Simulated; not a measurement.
NdCo$_{3}$: single-point calculation

- system: NdCo$_{3}$ (Pm-3m, 4 atoms in the cell)
- method: DFT, PBE, plane waves, PAW

The structure was built on a prototype by a generator; it need not be a known phase.

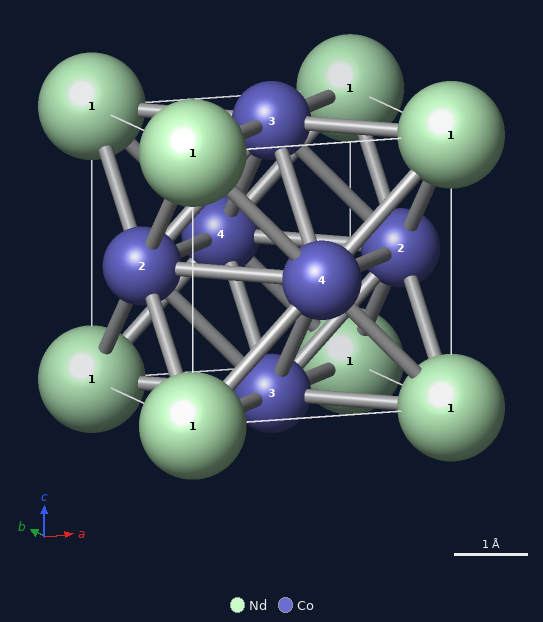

*The structure as given in the input (ball-and-stick view of the cell of the calculation, seen slightly off an axis; atoms are numbered from 1 in the order of the input). An atom can appear more than once, as a periodic image.*

Near neighbours in the periodic cell (some may lie outside the picture): Nd has 12 Co at 2.71 Å; Co has 8 Co at 2.71 Å and 4 Nd at 2.71 Å.

Input file
```yaml
crystal:
  lattice:
    - [3.8274908064, 0.0, 0.0]
    - [0.0, 3.8274908064, 0.0]
    - [0.0, 0.0, 3.8274908064]
  atoms:
    - { symbol: Nd, position: [0.0, 0.0, 0.0], spin: 3.0 }
    - { symbol: Co, position: [0.0, 0.5, 0.5], spin: -1.5 }
    - { symbol: Co, position: [0.5, 0.5, 0.0], spin: -1.5 }
    - { symbol: Co, position: [0.5, 0.0, 0.5], spin: -1.5 }
basis:
  ecutwfc: 420
  ecutrho_ratio: 4
kpoints:
  mp_grid: { grid: [8, 8, 8] }
hamiltonian:
  xc: pbe
scf:
  occupations: { method: gaussian, width: 0.05 }
  mixing: { algorithm: anderson, beta: 1.5, ndim: 1, preconditioner: none }
  max_iter: 50
output:
  forces: true
  stress: true
magnetization:
  spin_polarized: true
```

Machine: 2 threads of Arm Neoverse V2, 24 GiB of memory available, shared host.

Command:
```bash
dft run input.yaml --threads 2 --pin off --max-ram 2662MiB --backend cpu --events-out ev --progress --plain --runs-dir out
```

The program's output
```
Error: invalid value for `scf.mixing.beta`: must be finite and in (0, 1]; got 1.5
```

Outcome

```json
{"quantity": "outcome", "value": "refused by the program"}
{"quantity": "space group (tolerance 0.01 Å)", "value": "Pm-3m (221)"}
```

What went wrong

This input holds a deliberate fault: mixing far too strong (`scf.mixing`). Undamped mixing lets the charge slosh. The program refused the input: “invalid value for `scf.mixing.beta`: must be finite and in (0, 1]; got 1.5”

Time and hardware: the run behind this (4 atoms in its input) lasted 0.02 s of wall time on 2 threads of Arm Neoverse V2. The machine was shared, and the program was a development build.
